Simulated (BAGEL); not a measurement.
# MgHCl (SMILES [MgH][Cl]): B3LYP/def2-TZVPP (density fitting with qzvpp-jkfit)

What is the energy change on altering one bond length of MgHCl at B3LYP/def2-TZVPP (density fitting with qzvpp-jkfit)? 

The calculation is run with BAGEL 1.2.2.

7 further runs of the same task are left out: 1 that didn't finish, 6 set aside as unsound or not needed. Runs told in other sessions of the task aren't counted.

## 1. The structure to begin with

The species is MgHCl (3 atoms), meant as a singlet with charge 0. As SMILES, `[MgH][Cl]`. Geometry: relaxed at PBE0-D4/def2-TZVP.

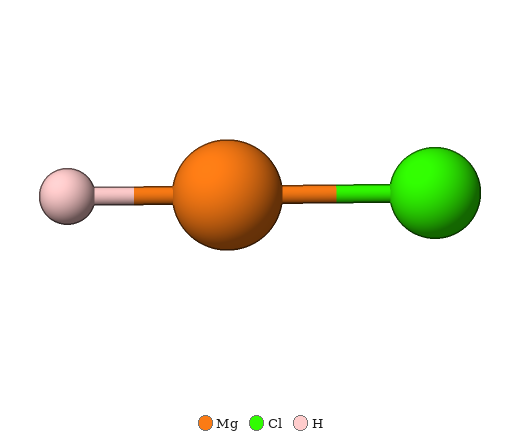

The structure, seen from a chosen angle (magnesium orange, chlorine green, hydrogen pink).

## 2. A single-point energy at B3LYP/def2-TZVPP (density fitting with qzvpp-jkfit)

input.json reads:

```json
{ "bagel" : [

{
  "title" : "molecule",
  "basis" : "tzvpp",
  "df_basis" : "qzvpp-jkfit",
  "angstrom" : true,
  "geometry" : [
    { "atom" : "Mg", "xyz" : [      -0.150000,      -0.002000,      -0.082600 ] },
    { "atom" : "Cl", "xyz" : [       1.766500,      -0.265500,       0.937500 ] },
    { "atom" : "H", "xyz" : [      -1.627500,       0.202700,      -0.868200 ] }
  ]
},

{
  "title" : "ks",
  "xc_func" : "b3lyp"
},

{
  "title" : "print",
  "file" : "orbitals.molden",
  "orbitals" : true
}

]}
```

Launch:

```
$ BAGEL_NUM_THREADS=1 BAGEL input.json > input.out
```

Output:

```text
* using 1 threads per process

  ===============================================================
  ===============================================================

  *** Geometry ***

  { "atom" : "Mg", "xyz" : [     -0.283459,     -0.003779,     -0.156091 ] },
  { "atom" : "Cl", "xyz" : [      3.338201,     -0.501722,      1.771618 ] },
  { "atom" : "H", "xyz" : [     -3.075529,      0.383047,     -1.640660 ] },

  Number of auxiliary basis functions:      258

  Since a DF basis is specified, we compute 2- and 3-index integrals:
    o Being stored without compression. Storage requirement is 0.016 GB

  Number of basis functions:       88
  Number of electrons      :       30

    * METHOD: MOLECULE                             0.06

  *** Kohn-Sham DFT ***

    * Removing 3394 points whose weight is below 1.00e-10
    * Grid points: 41324

  === Nuclear Repulsion ===
    55.4502018295

       - DIIS with orbital gradients will be used.

  === KS iteration (b3lyp / tzvpp) ===
      0       -574.77753332          0.39240124           0.11
      1       -481.89398593          0.14090686           0.09
      2       -446.03328585          0.54289538           0.09
      3       -463.92946823          0.54638488           0.09
      4       -465.16920556          0.54606612           0.08
      5       -642.38755318          0.18466274           0.08
      6       -650.47156784          0.13427013           0.11
      7       -640.92407561          0.14897925           0.11
      8       -660.71455569          0.02406149           0.08
      9       -660.95333872          0.00839980           0.09
     10       -660.98888191          0.00145507           0.09
     11       -660.98986135          0.00030951           0.09
     12       -660.98989696          0.00008974           0.09
     13       -660.98989975          0.00002366           0.09
     14       -660.98989992          0.00000384           0.09
     15       -660.98989993          0.00000040           0.09
     16       -660.98989993          0.00000012           0.08
     17       -660.98989993          0.00000004           0.09
     18       -660.98989993          0.00000001           0.09
    * SCF iteration converged.

    * Permanent dipole moment:
           (    0.527212,    -0.071122,     0.281350) a.u.

    * METHOD: KS                                   1.88

    * METHOD: PRINT                                0.01

  ===============================================================
```

It took 2.1 s on 1 thread of Intel Xeon 6975P-C (Granite Rapids), shared host; peak memory 0.2 GiB.

## 3. The distorted shape, same level

input.json reads:

```json
{ "bagel": [

{
  "title": "molecule",
  "basis": "tzvpp",
  "df_basis": "qzvpp-jkfit",
  "angstrom": true,
  "geometry": [
    { "atom": "Mg", "xyz": [      -1.108238,       0.129748,      -0.592644 ] },
    { "atom": "Cl", "xyz": [       1.766500,      -0.265500,       0.937500 ] },
    { "atom": "H", "xyz": [      -2.585738,       0.334448,      -1.378244 ] }
  ]
},

{
  "title": "ks",
  "xc_func": "b3lyp"
},

{
  "title": "print",
  "file": "orbitals.molden",
  "orbitals": true
}

]}
```

Launch:

```
$ BAGEL_NUM_THREADS=1 BAGEL input.json > input.out
```

Output:

```text
* using 1 threads per process

  ===============================================================
  ===============================================================

  *** Geometry ***

  { "atom" : "Mg", "xyz" : [     -2.094266,      0.245188,     -1.119935 ] },
  { "atom" : "Cl", "xyz" : [      3.338201,     -0.501722,      1.771618 ] },
  { "atom" : "H", "xyz" : [     -4.886337,      0.632015,     -2.604504 ] },

  Number of auxiliary basis functions:      258

  Since a DF basis is specified, we compute 2- and 3-index integrals:
    o Being stored without compression. Storage requirement is 0.016 GB

  Number of basis functions:       88
  Number of electrons      :       30

    * METHOD: MOLECULE                             0.07

  *** Kohn-Sham DFT ***

    * Removing 2831 points whose weight is below 1.00e-10
    * Grid points: 41887

  === Nuclear Repulsion ===
    38.4853504340

       - DIIS with orbital gradients will be used.

  === KS iteration (b3lyp / tzvpp) ===
      0       -574.99993609          0.35155679           0.13
      1       -477.04856954          0.13156012           0.10
      2       -435.26589191          0.53822827           0.08
      3       -451.16777795          0.54308329           0.09
      4       -454.22120476          0.54270994           0.09
      5       -641.06759115          0.17719625           0.10
      6       -649.24467096          0.12904088           0.09
      7       -639.87028396          0.13429344           0.09
      8       -659.90814380          0.04065570           0.08
      9       -660.83590343          0.01167948           0.09
     10       -660.90511618          0.00327385           0.08
     11       -660.91020162          0.00078980           0.08
     12       -660.91041511          0.00017277           0.08
     13       -660.91043244          0.00004179           0.08
     14       -660.91043306          0.00001008           0.08
     15       -660.91043314          0.00000260           0.08
     16       -660.91043314          0.00000059           0.08
     17       -660.91043314          0.00000010           0.09
     18       -660.91043314          0.00000004           0.09
     19       -660.91043314          0.00000001           0.09
    * SCF iteration converged.

    * Permanent dipole moment:
           (    2.167041,    -0.296764,     1.154088) a.u.

    * METHOD: KS                                   1.94

    * METHOD: PRINT                                0.01

  ===============================================================
```

It took 2.2 s on 1 thread of Intel Xeon 6975P-C (Granite Rapids), shared host; peak memory 0.2 GiB.

## 4. Results

At B3LYP/def2-TZVPP (density fitting with qzvpp-jkfit):

```
                                                           quantity          value
                                          first shape: total energy  -660.98990 Eh
                                         first shape: dipole moment         1.53 D
                                           first shape: HOMO energy       -8.11 eV
                                           first shape: LUMO energy       -1.25 eV
                                         first shape: HOMO–LUMO gap        6.86 eV
                                      distorted shape: total energy  -660.91043 Eh
                                     distorted shape: dipole moment         6.29 D
                                       distorted shape: HOMO energy       -6.63 eV
                                       distorted shape: LUMO energy       -3.37 eV
                                     distorted shape: HOMO–LUMO gap        3.26 eV
energy change with the Mg1–Cl2 bond stretched from 2.187 to 3.280 Å       2.162 eV
```

With the Mg1–Cl2 bond stretched from 2.187 to 3.280 Å the energy rises by 2.16 eV (209 kJ/mol). The first shape isn't relaxed at this level, so the change isn't measured from a minimum.
